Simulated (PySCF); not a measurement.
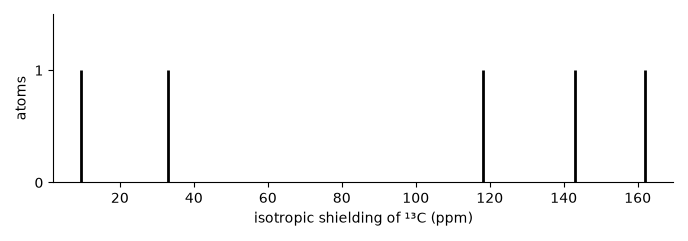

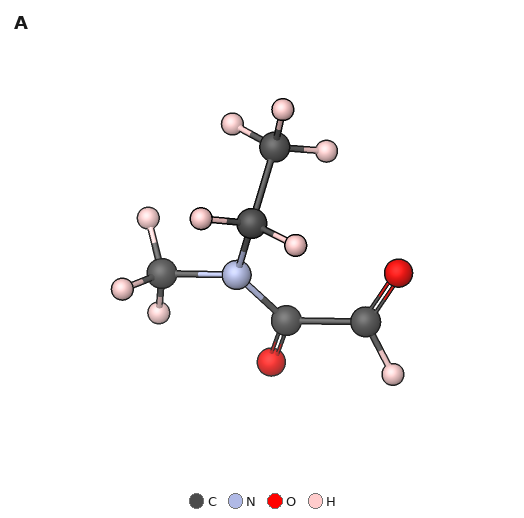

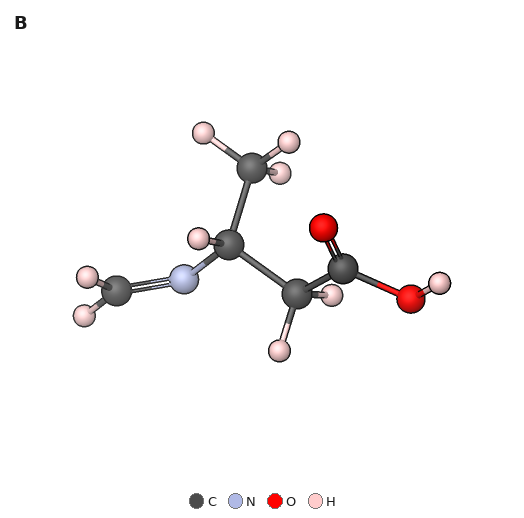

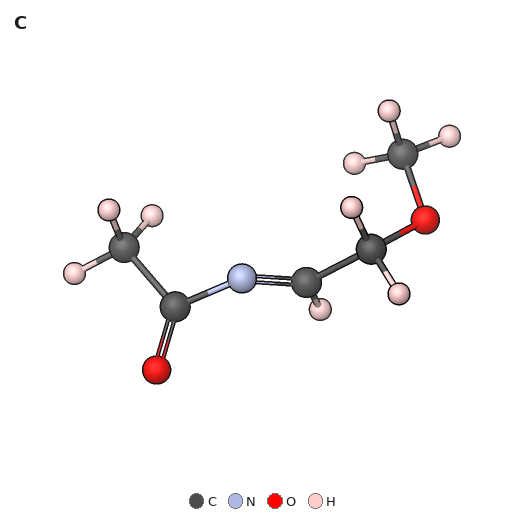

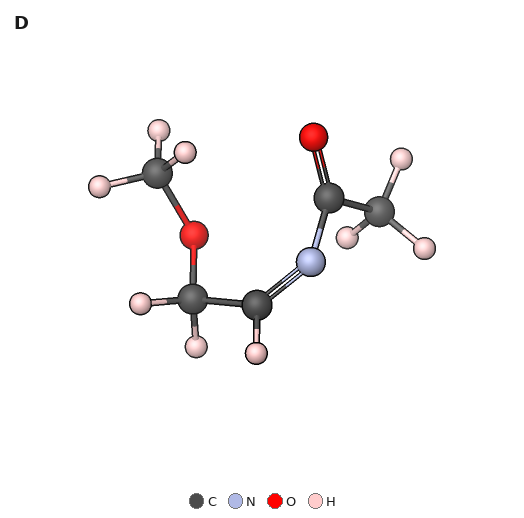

The sticks are computed shieldings of one of the molecules, for one fixed geometry (GFN2-xTB) with near-equal lines merged to their mean. Low shielding means a high chemical shift. Method: GIAO PBE0/pcSseg-1 NMR shielding, non-relativistic, gas phase (PySCF 2.14.0).

Question: Which molecule gives this pattern?

Answer: B, `C=N[C@H](C)CC(=O)O`. Its 5 C atoms give lines at 9.6, 32.9, 118.2, 143.2, 162.0 ppm.

Timing: 4 timed runs behind this (PBE0/pcSseg-1 NMR shielding; inputs of 17 atoms) took 24 to 33 s of wall time each, on one thread of Arm Neoverse V1 or Arm Neoverse V2. The hosts were shared, so the times are rough.
